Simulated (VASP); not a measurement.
# How biaxial strain in the (110) plane changes Ta

Wanted: the elastic response of Ta to biaxial strain in the (110) plane, with a fit that predicts a row left out.

Main program and level: VASP 6.6.1; r2SCAN; plane waves and PAW (Ta_pv), in the first sound run; inputs show where later runs differ.

### Step 1. Set-up

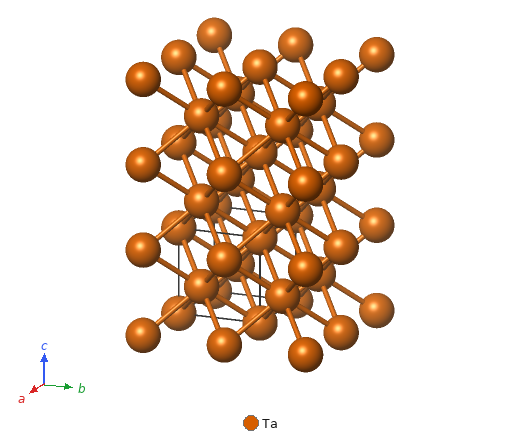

The starting structure, seen slightly off an axis (tantalum orange). 2×2×3 cells are drawn. This picture shows the conventional cell, with its axes. Some periodic images of atoms are drawn too.

Coordinates:

```cif
data_structure
_symmetry_space_group_name_H-M 'P 1'
_symmetry_Int_Tables_number 1
_cell_length_a 2.8665
_cell_length_b 2.8665
_cell_length_c 2.8665
_cell_angle_alpha 109.471
_cell_angle_beta 109.471
_cell_angle_gamma 109.471
_cell_volume 18.13
loop_
_atom_site_label
_atom_site_type_symbol
_atom_site_fract_x
_atom_site_fract_y
_atom_site_fract_z
_atom_site_occupancy
Ta1 Ta 0.00000 0.00000 0.00000 1
```

### Step 2. Relax the crystal, r2SCAN

The series starts from the cell that this level prefers, so that zero strain is near zero stress.

Level: r2SCAN; plane waves and PAW (Ta_pv).

The input, INCAR:

```
SYSTEM = Ta
PREC = Accurate
ENCUT = 450
EDIFF = 1E-07
NELM = 120
ISMEAR = 1
SIGMA = 0.15
LREAL = .FALSE.
ALGO = Normal
METAGGA = R2SCAN
LASPH = .TRUE.
NBANDS = 11
LORBIT = 11
LWAVE = .FALSE.
LCHARG = .FALSE.
KPAR = 8
IBRION = 2
NSW = 40
ISIF = 3
EDIFFG = -0.005
POTIM = 0.4
```

The input, POSCAR:

```
Ta
1.0
   -1.6550000000      1.6550000000      1.6550000000
    1.6550000000     -1.6550000000      1.6550000000
    1.6550000000      1.6550000000     -1.6550000000
Ta
1
Direct
    0.0000000000      0.0000000000      0.0000000000
```

The input, KPOINTS:

```
Automatic mesh
0
Gamma
25 25 25
0 0 0
```

PAW data sets: Ta_pv (PBE family, release 64).

Started as:

```
$ mpirun -np 8 vasp_std
```

The program printed:

```text
[banner, memory and clock lines left out]
running    8 mpi-ranks, on    1 nodes
[...]
|                                                                             |
|           W    W    AA    RRRRR   N    N  II  N    N   GGGG   !!!           |
|           W    W   A  A   R    R  NN   N  II  NN   N  G    G  !!!           |
|           W    W  A    A  R    R  N N  N  II  N N  N  G       !!!           |
|           W WW W  AAAAAA  RRRRR   N  N N  II  N  N N  G  GGG   !            |
|           WW  WW  A    A  R   R   N   NN  II  N   NN  G    G                |
|           W    W  A    A  R    R  N    N  II  N    N   GGGG   !!!           |
|                                                                             |
|     For optimal performance we recommend to set                             |
|       NCORE = 2 up to number-of-cores-per-socket                            |
|     NCORE specifies how many cores store one orbital (NPAR=cpu/NCORE).      |
|     This setting can greatly improve the performance of VASP for DFT.       |
[...]
DAV:   2    -0.485799620095E+02    0.19045E-03   -0.23680E-04 10541   0.171E-01    0.484E-02
DAV:   3    -0.485799197425E+02    0.42267E-04   -0.12969E-04 10658   0.121E-01    0.189E-02
DAV:   4    -0.485799229062E+02   -0.31637E-05   -0.92409E-07 11046   0.114E-02    0.280E-03
DAV:   5    -0.485799229612E+02   -0.55041E-07   -0.64080E-08  6844   0.270E-03
   2 F= -.48579923E+02 E0= -.48579980E+02  d E =0.921528E-05
 trial-energy change:    0.000009  1 .order    0.000012   -0.000035    0.000058
 step:   0.4124(harm=  0.3761)  dis= 0.00000  next Energy=   -48.579940 (dE=-0.738E-05)
[...]
N       E                     dE             d eps       ncg     rms          rms(c)
DAV:   1    -0.485800212023E+02   -0.98296E-04   -0.27282E-03 10145   0.655E-01    0.841E-02
DAV:   2    -0.485799570519E+02    0.64150E-04   -0.82106E-05 10538   0.100E-01    0.283E-02
DAV:   3    -0.485799404999E+02    0.16552E-04   -0.44612E-05 10640   0.707E-02    0.111E-02
DAV:   4    -0.485799396450E+02    0.85487E-06   -0.32397E-07 11000   0.675E-03    0.165E-03
DAV:   5    -0.485799396289E+02    0.16070E-07   -0.20108E-08  5575   0.151E-03
   3 F= -.48579940E+02 E0= -.48580003E+02  d E =-.745239E-05
[...]
reached required accuracy - stopping structural energy minimisation
```

Elapsed: 38 s, on 8 MPI ranks of Intel Xeon 6975P-C (Granite Rapids), shared host; peak memory 1.4 GiB.

The logs omit lines about the potential files and the build; timing stands in the text.

From OUTCAR (step 2):

```text
  Total        0.0019278      0.0019278      0.0019278      0.0000000      0.0000000      0.0000000
  in kB        0.1704854      0.1704854      0.1704854      0.0000000      0.0000000      0.0000000
  external PRESSURE =       0.1704854 kB  Pullay stress =       0.0000000 kB

 POSITION                                       TOTAL-FORCE (eV/Angst)
 -----------------------------------------------------------------------------------
      0.00000      0.00000     -0.00000         0.000000      0.000000     -0.000000
 -----------------------------------------------------------------------------------
    total drift:                               -0.000000     -0.000000      0.000000

  FREE ENERGIE OF THE ION-ELECTRON SYSTEM (eV)
  ---------------------------------------------------
  free  energy   TOTEN  =       -48.5799396289 eV

  energy  without entropy=      -48.5801302705  energy(sigma->0) =      -48.58000318

 reached required accuracy - stopping structural energy minimisation

[... 3 further parts left out ...]
[key lines of the parts left out:]
E-fermi :   5.2601
```

Read from the output:

* energy(sigma→0) of the program: -48.5800 eV
* stress, compression positive: 0.02 along [110], 0.02 across it (mean), GPa
* volume: 18.117 Å³
* ionic steps: 3

### Step 3. Strain along the normal, r2SCAN

One member in full: the plane is strained by -1.5 %, and the strain along the normal is moved by secant steps until the normal stress is under 0.012 GPa or five steps are spent; the atoms relax at each step.

This step took 3 runs, each at a new trial strain with the atoms of the one before; the last is shown.

Level: r2SCAN; plane waves and PAW (Ta_pv).

INCAR, as its differences from that of step 2:

```diff
@@ -15,7 +15,7 @@
 LCHARG = .FALSE.
-KPAR = 8
-IBRION = 2
-NSW = 40
-ISIF = 3
-EDIFFG = -0.005
-POTIM = 0.4
+KPAR = 2
+IBRION = 1
+NSW = 25
+ISIF = 2
+EDIFFG = -0.004
+POTIM = 0.3
```

The input, POSCAR:

```
Ta
1.0
   -1.6297237490      1.6297237490      1.6297237490
    1.6297237490     -1.6297237490      1.6297237490
    1.6806752440      1.6806752440     -1.6297237490
Ta
1
Direct
    0.0000000000      0.0000000000      0.0000000000
```

KPOINTS is that of step 2.

Started as:

```
$ mpirun -np 2 vasp_std
```

The program printed:

```text
[banner, memory and clock lines left out]
running    2 mpi-ranks, on    1 nodes
[...]
[... a notice as in an earlier step ...]

 LDA part: xc-table for (None), standard interpolation
 POSCAR, INCAR and KPOINTS ok, starting setup
[...]
entering main loop
       N       E                     dE             d eps       ncg     rms          rms(c)
DAV:   1     0.148617875493E+02    0.14862E+02   -0.59649E+03 48609   0.884E+02
DAV:   2    -0.509623998913E+02   -0.65824E+02   -0.64214E+02 53000   0.241E+02
DAV:   3    -0.518769369894E+02   -0.91454E+00   -0.90026E+00 59072   0.279E+01
DAV:   4    -0.518802160513E+02   -0.32791E-02   -0.32780E-02 54018   0.169E+00
[...]
DAV:  12    -0.485721272935E+02   -0.27631E-06   -0.66773E-08 34853   0.224E-03    0.178E-03
DAV:  13    -0.485721268601E+02    0.43347E-06   -0.94552E-08 27739   0.348E-03    0.440E-04
DAV:  14    -0.485721269299E+02   -0.69823E-07   -0.52367E-09 25205   0.916E-04
   1 F= -.48572127E+02 E0= -.48572150E+02  d E =-.485721E+02
 BRION: g(F)=  0.321E-61 g(S)=  0.000E+00
 reached required accuracy - stopping structural energy minimisation
```

Elapsed: 4.8 min, on 2 MPI ranks; peak memory 0.85 GiB; 9.5 min of CPU time.

Parts of OUTCAR (step 3):

```text
  Total        0.2713182      0.2713182      0.4870850     -0.2717116      0.0000000      0.0000000
  in kB       24.3454499     24.3454499     43.7062530    -24.3807489      0.0000000      0.0000000
  external PRESSURE =      30.7990509 kB  Pullay stress =       0.0000000 kB

 POSITION                                       TOTAL-FORCE (eV/Angst)
 -----------------------------------------------------------------------------------
      0.00000      0.00000      0.00000        -0.000000     -0.000000      0.000000
 -----------------------------------------------------------------------------------
    total drift:                                0.000000     -0.000000      0.000000

  FREE ENERGIE OF THE ION-ELECTRON SYSTEM (eV)
  ---------------------------------------------------
  free  energy   TOTEN  =       -48.5721269299 eV

  energy  without entropy=      -48.5721961356  energy(sigma->0) =      -48.57215000

[... 1 part as in an earlier step ...]

[... 3 further parts left out ...]
[key lines of the parts left out:]
E-fermi :   5.3833
```

Read from the output:

```
energy(sigma→0) of the program : -48.5722 eV
stress, compression positive   : 0.00 along [110], 4.62 across it (mean), GPa
ionic steps                    : 1
```

### Step 4. The whole series

The other members went through these steps as far as the tables show, with the same cutoff and, step by step, the same mesh; 26 runs are not shown. The session took 4.2 core hours (wall time by ranks) on a shared machine.

```csv
in-plane strain (%),strain along the normal (%),"in-plane stress, tension positive (GPa)",energy above the unstrained row (meV/atom)
-2.000,2.107,-6.257,14.011
-1.500,1.579,-4.622,7.850
-1.000,1.049,-3.038,3.527
-0.500,0.521,-1.512,0.923
0,0.006,-0.006,0.000
0.500,-0.519,1.430,0.796
1.000,-1.071,2.736,3.172
1.500,-1.624,?,?
2.000,-2.168,5.108,12.034
```

### Step 5. A fit to the known rows

Fitting a parabola to the 8 known rows (e: strain in %) gives stress = − 0.1425 e² + 2.856 e − 0.007545 in GPa; the residuals are 0.031 GPa r.m.s.

For the withheld row, e = 1.5, the fit gives 3.956 GPa.

### Step 6. Checking the prediction

The calculation gives 3.956 GPa, so the prediction is right to the last digit shown.

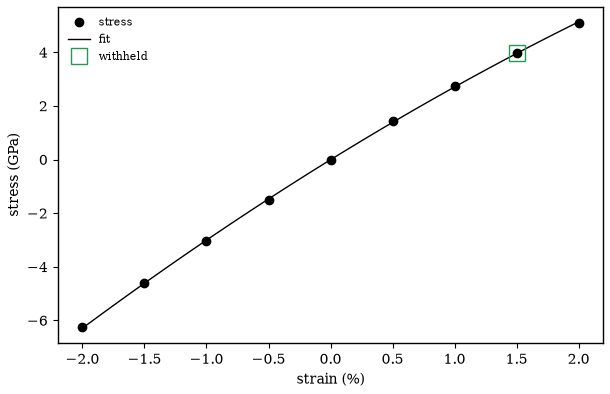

The rows, the fit and the withheld row.

Slopes at zero strain, from cubics through all rows: strain ratio -1.056, stress over strain 290 GPa.

### Step 7. Results

* error of the predicted stress: 0.000 GPa
* ratio of normal to in-plane strain: -1.056
* biaxial modulus: 290 GPa

In words: As a check, the curvature of the energy gives 294 GPa for the same modulus (energy per volume = M × strain²), 1 % from the slope of the stress. These are static values: temperature and zero-point motion are left out. In a metal the slopes also depend on mesh and smearing, which were held through the series.

[Lines on the potential files, build, host, timing and source positions are cut from VASP's logs without a mark.]

[Logs are printed without paths, hosts, clocks, repeated set-up lines and the standing remarks that a program may print on its own settings, such as how far it seeks lower states.]

[Hosts, paths, dates, database ids (printed as entryN), source tags and the programs' standing remarks are cut or masked in the printed files.]

[In band tables of VASP the shares of atoms and orbitals are scaled to a sum of 1 inside the atoms' spheres.]
